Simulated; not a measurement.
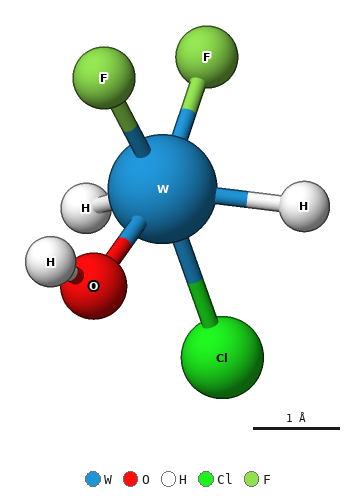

The structure as given in the input (ball-and-stick view, seen at a tilt). Sticks mark near contacts. Bond lengths as drawn: Cl–W 2.36 Å, F–W 1.86 to 1.89 Å, H–O 0.97 Å, H–W 1.67 Å and O–W 1.86 Å.

**WH3ClOF2: molecular dynamics (part 1 of 5)**

The run: molecular dynamics of WH3ClOF2. Method and program: RKS PBE0-D4/def2-SVP.

It belongs to a series of runs on one base structure; here: dynamics from the start.

### The input
```yaml
crystal:
  periodic: [false, false, false]
  atoms:
    - { symbol: W, position_ang: [-0.070243, -0.020139, 0.033218] }
    - { symbol: O, position_ang: [-0.195921, -0.11158, 1.88965] }
    - { symbol: H, position_ang: [-1.018346, -0.162131, 2.395638] }
    - { symbol: Cl, position_ang: [2.271711, 0.020022, 0.337035] }
    - { symbol: H, position_ang: [0.540245, 1.48926, -0.338766] }
    - { symbol: F, position_ang: [-1.95533, -0.008713, 0.221496] }
    - { symbol: H, position_ang: [0.600611, -1.483799, -0.40979] }
    - { symbol: F, position_ang: [-0.542227, -0.004319, -1.761381] }
basis:
  gaussian: { orbitals: def2-SVP }
hamiltonian:
  xc: pbe0
  dispersion: d4
md:
  timestep: 0.5
  n_steps: 166
  ensemble: nve
  temperature: 300.0
  initial_velocities: maxwell_boltzmann
  seed: 769903
```

Run as:
```bash
dft run input.yaml --threads 4 --pin off --max-ram 5120MiB --backend cpu --events-out ev --progress --plain --runs-dir out
```

### What the program printed
```
Engine: dft, aarch64-unknown-linux-gnu
Functional definition: PBE0
  parameter a = 0.25
  parameter kappa = 0.804
  parameter beta = 0.06672455060314922
  exchange = (1 - a)*pbe_x(kappa = kappa, mu = beta*pi^2/3) + a*exact_x
  correlation = pbe_c(beta = beta)
1114 factors; integrals over basis functions are off by at most 2.1e-4 eV
mean field evaluation 1: about -21851.3593 eV, gradient 6.7e1 eV
mean field evaluation 2: about -21766.5400 eV, gradient 2.2e2 eV
mean field evaluation 4: about -21858.9046 eV, gradient 1.8e1 eV
mean field evaluation 8: about -21859.5592 eV, gradient 5.8e-1 eV
mean field evaluation 16: about -21859.5600 eV, gradient 1.5e-4 eV
mean field -21859.55995644 eV, -803.3240114574 hartree, gradient 5.4e-5 eV, S^2 0.000000; 0 other end points of the search recorded, 0 dependent functions left out
the calculation of the forces begins
reference -21859.56000789 eV, -803.3240133480 hartree; 30, 30 occupied and 77, 77 virtual orbitals, 1114 factors
md step     0: t =     0.00 fs  T =   300.0 K  F+E_penalty+E_count = -21859.72256998 eV  E_kin = 0.232668 eV  conserved = -21859.48990198 eV  (32 SCF iters)
these checks for a lower state are left out or cut short: starts, cluster_reference, orbital_swaps, neighbouring_geometries, increment
1114 factors; integrals over basis functions are off by at most 2.1e-4 eV
mean field -21859.55724278 eV, -803.3239117320 hartree, gradient 2.3e-5 eV, S^2 0.000000; 0 other end points of the search recorded, 0 dependent functions left out
the calculation of the forces begins
reference -21859.55729426 eV, -803.3239136238 hartree; 30, 30 occupied and 77, 77 virtual orbitals, 1114 factors
md step     1: t =     0.50 fs  T =   296.6 K  F+E_penalty+E_count = -21859.71989182 eV  E_kin = 0.230011 eV  conserved = -21859.48988042 eV  (38 SCF iters, 9 dispersion substeps)
[... from here on the SCF iterations and repeated set-up lines of each step are left out, up to the last step ...]
md step     2: t =     1.00 fs  T =   287.1 K  F+E_penalty+E_count = -21859.71248042 eV  E_kin = 0.222663 eV  conserved = -21859.48981765 eV  (38 SCF iters, 9 dispersion substeps)
md step     3: t =     1.50 fs  T =   272.8 K  F+E_penalty+E_count = -21859.70132783 eV  E_kin = 0.211602 eV  conserved = -21859.48972627 eV  (38 SCF iters, 9 dispersion substeps)
md step     4: t =     2.00 fs  T =   255.6 K  F+E_penalty+E_count = -21859.68787427 eV  E_kin = 0.198250 eV  conserved = -21859.48962457 eV  (37 SCF iters, 9 dispersion substeps)
md step     5: t =     2.50 fs  T =   237.5 K  F+E_penalty+E_count = -21859.67372354 eV  E_kin = 0.184192 eV  conserved = -21859.48953107 eV  (39 SCF iters, 9 dispersion substeps)
md step     6: t =     3.00 fs  T =   220.3 K  F+E_penalty+E_count = -21859.66035068 eV  E_kin = 0.170890 eV  conserved = -21859.48946071 eV  (38 SCF iters, 9 dispersion substeps)
md step     7: t =     3.50 fs  T =   205.6 K  F+E_penalty+E_count = -21859.64886955 eV  E_kin = 0.159448 eV  conserved = -21859.48942175 eV  (40 SCF iters, 9 dispersion substeps)
md step     8: t =     4.00 fs  T =   194.0 K  F+E_penalty+E_count = -21859.63990261 eV  E_kin = 0.150487 eV  conserved = -21859.48941558 eV  (40 SCF iters, 9 dispersion substeps)
md step     9: t =     4.50 fs  T =   185.8 K  F+E_penalty+E_count = -21859.63355701 eV  E_kin = 0.144119 eV  conserved = -21859.48943797 eV  (40 SCF iters, 9 dispersion substeps)
md step    10: t =     5.00 fs  T =   180.5 K  F+E_penalty+E_count = -21859.62948702 eV  E_kin = 0.140006 eV  conserved = -21859.48948120 eV  (39 SCF iters, 9 dispersion substeps)
md step    11: t =     5.50 fs  T =   177.3 K  F+E_penalty+E_count = -21859.62701149 eV  E_kin = 0.137476 eV  conserved = -21859.48953576 eV  (40 SCF iters, 9 dispersion substeps)
md step    12: t =     6.00 fs  T =   174.9 K  F+E_penalty+E_count = -21859.62525765 eV  E_kin = 0.135665 eV  conserved = -21859.48959279 eV  (38 SCF iters, 9 dispersion substeps)
md step    13: t =     6.50 fs  T =   172.3 K  F+E_penalty+E_count = -21859.62330513 eV  E_kin = 0.133661 eV  conserved = -21859.48964370 eV  (38 SCF iters, 9 dispersion substeps)
md step    14: t =     7.00 fs  T =   168.4 K  F+E_penalty+E_count = -21859.62032167 eV  E_kin = 0.130640 eV  conserved = -21859.48968127 eV  (38 SCF iters, 9 dispersion substeps)
md step    15: t =     7.50 fs  T =   162.4 K  F+E_penalty+E_count = -21859.61568231 eV  E_kin = 0.125983 eV  conserved = -21859.48969939 eV  (38 SCF iters, 9 dispersion substeps)
md step    16: t =     8.00 fs  T =   153.9 K  F+E_penalty+E_count = -21859.60907103 eV  E_kin = 0.119377 eV  conserved = -21859.48969389 eV  (33 SCF iters, 9 dispersion substeps)
md step    17: t =     8.50 fs  T =   143.0 K  F+E_penalty+E_count = -21859.60055380 eV  E_kin = 0.110891 eV  conserved = -21859.48966328 eV  (38 SCF iters, 9 dispersion substeps)
md step    18: t =     9.00 fs  T =   130.2 K  F+E_penalty+E_count = -21859.59060542 eV  E_kin = 0.100996 eV  conserved = -21859.48960978 eV  (38 SCF iters, 9 dispersion substeps)
md step    19: t =     9.50 fs  T =   116.7 K  F+E_penalty+E_count = -21859.58006897 eV  E_kin = 0.090528 eV  conserved = -21859.48954097 eV  (38 SCF iters, 9 dispersion substeps)
md step    20: t =    10.00 fs  T =   103.9 K  F+E_penalty+E_count = -21859.57003495 eV  E_kin = 0.080567 eV  conserved = -21859.48946828 eV  (37 SCF iters, 9 dispersion substeps)
md step    21: t =    10.50 fs  T =    93.2 K  F+E_penalty+E_count = -21859.56165829 eV  E_kin = 0.072254 eV  conserved = -21859.48940445 eV  (37 SCF iters, 9 dispersion substeps)
md step    22: t =    11.00 fs  T =    85.9 K  F+E_penalty+E_count = -21859.55595604 eV  E_kin = 0.066596 eV  conserved = -21859.48935985 eV  (37 SCF iters, 9 dispersion substeps)
md step    23: t =    11.50 fs  T =    82.9 K  F+E_penalty+E_count = -21859.55364067 eV  E_kin = 0.064300 eV  conserved = -21859.48934038 eV  (38 SCF iters, 9 dispersion substeps)
md step    24: t =    12.00 fs  T =    84.7 K  F+E_penalty+E_count = -21859.55502578 eV  E_kin = 0.065679 eV  conserved = -21859.48934702 eV  (39 SCF iters, 9 dispersion substeps)
md step    25: t =    12.50 fs  T =    91.1 K  F+E_penalty+E_count = -21859.56000925 eV  E_kin = 0.070632 eV  conserved = -21859.48937746 eV  (38 SCF iters, 9 dispersion substeps)
md step    26: t =    13.00 fs  T =   101.5 K  F+E_penalty+E_count = -21859.56811020 eV  E_kin = 0.078682 eV  conserved = -21859.48942789 eV  (39 SCF iters, 9 dispersion substeps)
md step    27: t =    13.50 fs  T =   114.8 K  F+E_penalty+E_count = -21859.57853146 eV  E_kin = 0.089038 eV  conserved = -21859.48949388 eV  (37 SCF iters, 9 dispersion substeps)
md step    28: t =    14.00 fs  T =   129.8 K  F+E_penalty+E_count = -21859.59023324 eV  E_kin = 0.100663 eV  conserved = -21859.48956998 eV  (37 SCF iters, 9 dispersion substeps)
md step    29: t =    14.50 fs  T =   144.9 K  F+E_penalty+E_count = -21859.60202195 eV  E_kin = 0.112373 eV  conserved = -21859.48964869 eV  (38 SCF iters, 9 dispersion substeps)
md step    30: t =    15.00 fs  T =   158.5 K  F+E_penalty+E_count = -21859.61266817 eV  E_kin = 0.122947 eV  conserved = -21859.48972068 eV  (38 SCF iters, 9 dispersion substeps)
md step    31: t =    15.50 fs  T =   169.3 K  F+E_penalty+E_count = -21859.62105804 eV  E_kin = 0.131284 eV  conserved = -21859.48977434 eV  (38 SCF iters, 9 dispersion substeps)
md step    32: t =    16.00 fs  T =   176.1 K  F+E_penalty+E_count = -21859.62637184 eV  E_kin = 0.136574 eV  conserved = -21859.48979833 eV  (38 SCF iters, 9 dispersion substeps)
md step    33: t =    16.50 fs  T =   178.5 K  F+E_penalty+E_count = -21859.62825718 eV  E_kin = 0.138472 eV  conserved = -21859.48978499 eV  (38 SCF iters, 9 dispersion substeps)
md step    34: t =    17.00 fs  T =   176.9 K  F+E_penalty+E_count = -21859.62694793 eV  E_kin = 0.137215 eV  conserved = -21859.48973305 eV  (33 SCF iters, 9 dispersion substeps)
md step    35: t =    17.50 fs  T =   172.3 K  F+E_penalty+E_count = -21859.62327774 eV  E_kin = 0.133627 eV  conserved = -21859.48965078 eV  (37 SCF iters, 9 dispersion substeps)
md step    36: t =    18.00 fs  T =   166.3 K  F+E_penalty+E_count = -21859.61854823 eV  E_kin = 0.128993 eV  conserved = -21859.48955559 eV  (38 SCF iters, 9 dispersion substeps)
md step    37: t =    18.50 fs  T =   160.9 K  F+E_penalty+E_count = -21859.61425663 eV  E_kin = 0.124786 eV  conserved = -21859.48947080 eV  (39 SCF iters, 9 dispersion substeps)
md step    38: t =    19.00 fs  T =   157.7 K  F+E_penalty+E_count = -21859.61173889 eV  E_kin = 0.122322 eV  conserved = -21859.48941725 eV  (40 SCF iters, 9 dispersion substeps)
md step    39: t =    19.50 fs  T =   157.9 K  F+E_penalty+E_count = -21859.61183943 eV  E_kin = 0.122431 eV  conserved = -21859.48940818 eV  (39 SCF iters, 9 dispersion substeps)
md step    40: t =    20.00 fs  T =   161.5 K  F+E_penalty+E_count = -21859.61471137 eV  E_kin = 0.125268 eV  conserved = -21859.48944365 eV  (39 SCF iters, 9 dispersion substeps)
md step    41: t =    20.50 fs  T =   168.0 K  F+E_penalty+E_count = -21859.61981705 eV  E_kin = 0.130306 eV  conserved = -21859.48951112 eV  (39 SCF iters, 9 dispersion substeps)
md step    42: t =    21.00 fs  T =   176.0 K  F+E_penalty+E_count = -21859.62611540 eV  E_kin = 0.136524 eV  conserved = -21859.48959151 eV  (39 SCF iters, 9 dispersion substeps)
md step    43: t =    21.50 fs  T =   184.0 K  F+E_penalty+E_count = -21859.63235240 eV  E_kin = 0.142686 eV  conserved = -21859.48966649 eV  (36 SCF iters, 9 dispersion substeps)
md step    44: t =    22.00 fs  T =   190.3 K  F+E_penalty+E_count = -21859.63734715 eV  E_kin = 0.147624 eV  conserved = -21859.48972297 eV  (36 SCF iters, 9 dispersion substeps)
md step    45: t =    22.50 fs  T =   194.0 K  F+E_penalty+E_count = -21859.64019549 eV  E_kin = 0.150439 eV  conserved = -21859.48975607 eV  (38 SCF iters, 9 dispersion substeps)
md step    46: t =    23.00 fs  T =   194.2 K  F+E_penalty+E_count = -21859.64035828 eV  E_kin = 0.150592 eV  conserved = -21859.48976602 eV  (38 SCF iters, 9 dispersion substeps)
md step    47: t =    23.50 fs  T =   190.7 K  F+E_penalty+E_count = -21859.63766066 eV  E_kin = 0.147904 eV  conserved = -21859.48975618 eV  (38 SCF iters, 9 dispersion substeps)
md step    48: t =    24.00 fs  T =   183.8 K  F+E_penalty+E_count = -21859.63224421 eV  E_kin = 0.142514 eV  conserved = -21859.48972991 eV  (37 SCF iters, 9 dispersion substeps)
md step    49: t =    24.50 fs  T =   173.8 K  F+E_penalty+E_count = -21859.62451691 eV  E_kin = 0.134828 eV  conserved = -21859.48968935 eV  (37 SCF iters, 9 dispersion substeps)
md step    50: t =    25.00 fs  T =   161.8 K  F+E_penalty+E_count = -21859.61512111 eV  E_kin = 0.125486 eV  conserved = -21859.48963524 eV  (38 SCF iters, 9 dispersion substeps)
md step    51: t =    25.50 fs  T =   148.7 K  F+E_penalty+E_count = -21859.60491462 eV  E_kin = 0.115345 eV  conserved = -21859.48956983 eV  (38 SCF iters, 9 dispersion substeps)
md step    52: t =    26.00 fs  T =   135.9 K  F+E_penalty+E_count = -21859.59493268 eV  E_kin = 0.105434 eV  conserved = -21859.48949852 eV  (33 SCF iters, 9 dispersion substeps)
md step    53: t =    26.50 fs  T =   124.9 K  F+E_penalty+E_count = -21859.58629885 eV  E_kin = 0.096868 eV  conserved = -21859.48943126 eV  (38 SCF iters, 9 dispersion substeps)
md step    54: t =    27.00 fs  T =   116.9 K  F+E_penalty+E_count = -21859.58006691 eV  E_kin = 0.090686 eV  conserved = -21859.48938135 eV  (38 SCF iters, 9 dispersion substeps)
md step    55: t =    27.50 fs  T =   113.0 K  F+E_penalty+E_count = -21859.57701338 eV  E_kin = 0.087652 eV  conserved = -21859.48936182 eV  (38 SCF iters, 9 dispersion substeps)
md step    56: t =    28.00 fs  T =   113.5 K  F+E_penalty+E_count = -21859.57743754 eV  E_kin = 0.088057 eV  conserved = -21859.48938030 eV  (39 SCF iters, 9 dispersion substeps)
md step    57: t =    28.50 fs  T =   118.1 K  F+E_penalty+E_count = -21859.58104407 eV  E_kin = 0.091608 eV  conserved = -21859.48943574 eV  (38 SCF iters, 9 dispersion substeps)
md step    58: t =    29.00 fs  T =   125.6 K  F+E_penalty+E_count = -21859.58696232 eV  E_kin = 0.097445 eV  conserved = -21859.48951775 eV  (39 SCF iters, 9 dispersion substeps)
md step    59: t =    29.50 fs  T =   134.5 K  F+E_penalty+E_count = -21859.59390880 eV  E_kin = 0.104299 eV  conserved = -21859.48960975 eV  (37 SCF iters, 9 dispersion substeps)
md step    60: t =    30.00 fs  T =   142.8 K  F+E_penalty+E_count = -21859.60044621 eV  E_kin = 0.110752 eV  conserved = -21859.48969381 eV  (38 SCF iters, 9 dispersion substeps)
md step    61: t =    30.50 fs  T =   148.9 K  F+E_penalty+E_count = -21859.60526349 eV  E_kin = 0.115508 eV  conserved = -21859.48975500 eV  (37 SCF iters, 9 dispersion substeps)
md step    62: t =    31.00 fs  T =   151.7 K  F+E_penalty+E_count = -21859.60740875 eV  E_kin = 0.117624 eV  conserved = -21859.48978465 eV  (37 SCF iters, 9 dispersion substeps)
md step    63: t =    31.50 fs  T =   150.4 K  F+E_penalty+E_count = -21859.60643118 eV  E_kin = 0.116652 eV  conserved = -21859.48977948 eV  (37 SCF iters, 9 dispersion substeps)
md step    64: t =    32.00 fs  T =   145.3 K  F+E_penalty+E_count = -21859.60242691 eV  E_kin = 0.112685 eV  conserved = -21859.48974227 eV  (37 SCF iters, 9 dispersion substeps)
md step    65: t =    32.50 fs  T =   137.1 K  F+E_penalty+E_count = -21859.59599521 eV  E_kin = 0.106315 eV  conserved = -21859.48968002 eV  (37 SCF iters, 9 dispersion substeps)
md step    66: t =    33.00 fs  T =   127.0 K  F+E_penalty+E_count = -21859.58812628 eV  E_kin = 0.098523 eV  conserved = -21859.48960330 eV  (37 SCF iters, 9 dispersion substeps)
md step    67: t =    33.50 fs  T =   116.7 K  F+E_penalty+E_count = -21859.58003747 eV  E_kin = 0.090514 eV  conserved = -21859.48952368 eV  (37 SCF iters, 9 dispersion substeps)
md step    68: t =    34.00 fs  T =   107.7 K  F+E_penalty+E_count = -21859.57298335 eV  E_kin = 0.083529 eV  conserved = -21859.48945427 eV  (37 SCF iters, 9 dispersion substeps)
md step    69: t =    34.50 fs  T =   101.4 K  F+E_penalty+E_count = -21859.56805618 eV  E_kin = 0.078650 eV  conserved = -21859.48940618 eV  (38 SCF iters, 9 dispersion substeps)
md step    70: t =    35.00 fs  T =    98.8 K  F+E_penalty+E_count = -21859.56601013 eV  E_kin = 0.076622 eV  conserved = -21859.48938778 eV  (32 SCF iters, 9 dispersion substeps)
md step    71: t =    35.50 fs  T =   100.2 K  F+E_penalty+E_count = -21859.56713165 eV  E_kin = 0.077729 eV  conserved = -21859.48940273 eV  (38 SCF iters, 9 dispersion substeps)
md step    72: t =    36.00 fs  T =   105.4 K  F+E_penalty+E_count = -21859.57118094 eV  E_kin = 0.081732 eV  conserved = -21859.48944909 eV  (37 SCF iters, 9 dispersion substeps)
md step    73: t =    36.50 fs  T =   113.3 K  F+E_penalty+E_count = -21859.57742044 eV  E_kin = 0.087901 eV  conserved = -21859.48951915 eV  (37 SCF iters, 9 dispersion substeps)
md step    74: t =    37.00 fs  T =   122.7 K  F+E_penalty+E_count = -21859.58473467 eV  E_kin = 0.095134 eV  conserved = -21859.48960018 eV  (36 SCF iters, 9 dispersion substeps)
md step    75: t =    37.50 fs  T =   131.7 K  F+E_penalty+E_count = -21859.59182919 eV  E_kin = 0.102152 eV  conserved = -21859.48967686 eV  (37 SCF iters, 9 dispersion substeps)
md step    76: t =    38.00 fs  T =   138.9 K  F+E_penalty+E_count = -21859.59747181 eV  E_kin = 0.107737 eV  conserved = -21859.48973463 eV  (36 SCF iters, 9 dispersion substeps)
md step    77: t =    38.50 fs  T =   143.1 K  F+E_penalty+E_count = -21859.60072282 eV  E_kin = 0.110959 eV  conserved = -21859.48976371 eV  (37 SCF iters, 9 dispersion substeps)
md step    78: t =    39.00 fs  T =   143.6 K  F+E_penalty+E_count = -21859.60109673 eV  E_kin = 0.111336 eV  conserved = -21859.48976040 eV  (37 SCF iters, 9 dispersion substeps)
md step    79: t =    39.50 fs  T =   140.4 K  F+E_penalty+E_count = -21859.59862379 eV  E_kin = 0.108896 eV  conserved = -21859.48972788 eV  (37 SCF iters, 9 dispersion substeps)
md step    80: t =    40.00 fs  T =   134.3 K  F+E_penalty+E_count = -21859.59380573 eV  E_kin = 0.104132 eV  conserved = -21859.48967367 eV  (38 SCF iters, 9 dispersion substeps)
md step    81: t =    40.50 fs  T =   126.2 K  F+E_penalty+E_count = -21859.58749501 eV  E_kin = 0.097887 eV  conserved = -21859.48960788 eV  (37 SCF iters, 9 dispersion substeps)
md step    82: t =    41.00 fs  T =   117.6 K  F+E_penalty+E_count = -21859.58073461 eV  E_kin = 0.091194 eV  conserved = -21859.48954041 eV  (38 SCF iters, 9 dispersion substeps)
md step    83: t =    41.50 fs  T =   109.8 K  F+E_penalty+E_count = -21859.57459811 eV  E_kin = 0.085119 eV  conserved = -21859.48947938 eV  (39 SCF iters, 9 dispersion substeps)
md step    84: t =    42.00 fs  T =   104.0 K  F+E_penalty+E_count = -21859.57005577 eV  E_kin = 0.080625 eV  conserved = -21859.48943104 eV  (39 SCF iters, 9 dispersion substeps)
md step    85: t =    42.50 fs  T =   101.2 K  F+E_penalty+E_count = -21859.56787559 eV  E_kin = 0.078477 eV  conserved = -21859.48939906 eV  (39 SCF iters, 9 dispersion substeps)
md step    86: t =    43.00 fs  T =   102.1 K  F+E_penalty+E_count = -21859.56856023 eV  E_kin = 0.079174 eV  conserved = -21859.48938606 eV  (39 SCF iters, 9 dispersion substeps)
md step    87: t =    43.50 fs  T =   106.9 K  F+E_penalty+E_count = -21859.57230624 eV  E_kin = 0.082912 eV  conserved = -21859.48939393 eV  (38 SCF iters, 9 dispersion substeps)
md step    88: t =    44.00 fs  T =   115.5 K  F+E_penalty+E_count = -21859.57897509 eV  E_kin = 0.089551 eV  conserved = -21859.48942384 eV  (32 SCF iters, 9 dispersion substeps)
md step    89: t =    44.50 fs  T =   127.1 K  F+E_penalty+E_count = -21859.58807403 eV  E_kin = 0.098597 eV  conserved = -21859.48947677 eV  (39 SCF iters, 9 dispersion substeps)
md step    90: t =    45.00 fs  T =   140.8 K  F+E_penalty+E_count = -21859.59875391 eV  E_kin = 0.109204 eV  conserved = -21859.48954969 eV  (39 SCF iters, 9 dispersion substeps)
md step    91: t =    45.50 fs  T =   155.0 K  F+E_penalty+E_count = -21859.60985793 eV  E_kin = 0.120223 eV  conserved = -21859.48963512 eV  (37 SCF iters, 9 dispersion substeps)
md step    92: t =    46.00 fs  T =   168.0 K  F+E_penalty+E_count = -21859.62004293 eV  E_kin = 0.130323 eV  conserved = -21859.48972010 eV  (38 SCF iters, 9 dispersion substeps)
md step    93: t =    46.50 fs  T =   178.2 K  F+E_penalty+E_count = -21859.62798121 eV  E_kin = 0.138192 eV  conserved = -21859.48978952 eV  (39 SCF iters, 9 dispersion substeps)
md step    94: t =    47.00 fs  T =   184.1 K  F+E_penalty+E_count = -21859.63260570 eV  E_kin = 0.142777 eV  conserved = -21859.48982836 eV  (39 SCF iters, 9 dispersion substeps)
md step    95: t =    47.50 fs  T =   185.0 K  F+E_penalty+E_count = -21859.63334111 eV  E_kin = 0.143514 eV  conserved = -21859.48982699 eV  (39 SCF iters, 9 dispersion substeps)
md step    96: t =    48.00 fs  T =   181.1 K  F+E_penalty+E_count = -21859.63024928 eV  E_kin = 0.140465 eV  conserved = -21859.48978419 eV  (37 SCF iters, 9 dispersion substeps)
md step    97: t =    48.50 fs  T =   173.2 K  F+E_penalty+E_count = -21859.62404274 eV  E_kin = 0.134335 eV  conserved = -21859.48970793 eV  (37 SCF iters, 9 dispersion substeps)
```

The PBE0-D4/def2-SVP dynamics run behind this (8 atoms in its input) took 4.6 min (wall time) on 4 threads of Arm Neoverse V2, with a peak memory of 0.25 GiB. The host was shared, and the program was a development build.
